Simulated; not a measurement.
Single-point calculation of SiHBrF

SiHBrF, multiplicity 2, SMILES F[SiH]Br, set up with BLYP/def2-SV(P), ROKS, dispersion D4, dkh2.

The geometry comes from this level: PBE0-D4/def2-TZVP.

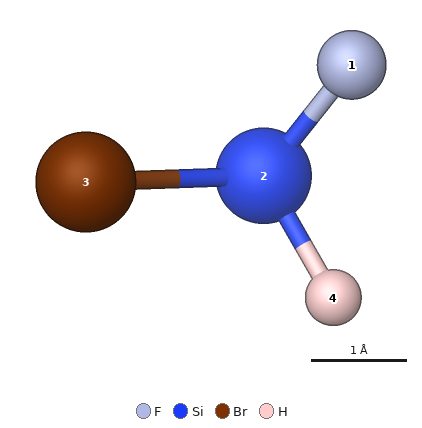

*The input geometry (ball-and-stick view, seen at a tilt; atoms are numbered from 1 in the order of the input).*

Bond lengths as drawn: Br–Si 2.21 Å, F–Si 1.60 Å and H–Si 1.49 Å.

**Input file**
```yaml
crystal:
  periodic: [false, false, false]
  atoms:
    - {symbol: F, position_ang: [-1.077500, -0.285400, 1.078300]}
    - {symbol: Si, position_ang: [-0.289800, -0.254700, -0.309800]}
    - {symbol: Br, position_ang: [1.852200, -0.643700, 0.073700]}
    - {symbol: H, position_ang: [-0.429400, 1.123400, -0.862500]}
basis:
  gaussian:
    orbitals: def2-SV_P_.json
magnetization:
  spin_polarized: false
  initial_magnetization: 1
hamiltonian:
  xc: {name: BLYP}
  dispersion: d4
  pseudopotentials:
    relativity: dkh2
```

Command:
```bash
dft run input.yaml --threads 1 --pin off --max-ram 2610MiB --events-out events.jsonl --progress --plain --runs-dir runs
```

**The program's output**
```
Error: YAML parse error: error: line 18 column 17: unknown variant `dkh2`, expected one of scalar, none
  --> <input>:18:17
   |
16 |   dispersion: d4
17 |   pseudopotentials:
18 |     relativity: dkh2
   |                 ^ unknown variant `dkh2`, expected one of scalar, none
```

**What the run reported**

| quantity | value |
| --- | --- |
| outcome | refused by the program |
| hardware | 1 thread of Arm Neoverse V2, 24 GiB of memory available, shared host |

**What went wrong**

Some settings of this run were drawn to be unusual or wrong (relativity set to dkh2 (from none)). The program refused the input: “YAML parse error: error: line 18 column 17: unknown variant `dkh2`, expected one of scalar, none --> <input>:18:17 | 16 | dispersion: d4 17 | pseudopotentials: 18 | relativity: dkh2 | ^ unknown variant `dkh2`, expected one of scalar, none”

Run time: the run behind this (4 atoms in its input) lasted 0.02 s of wall time on one thread of Arm Neoverse V2. The machine was shared, and the program was a development build.
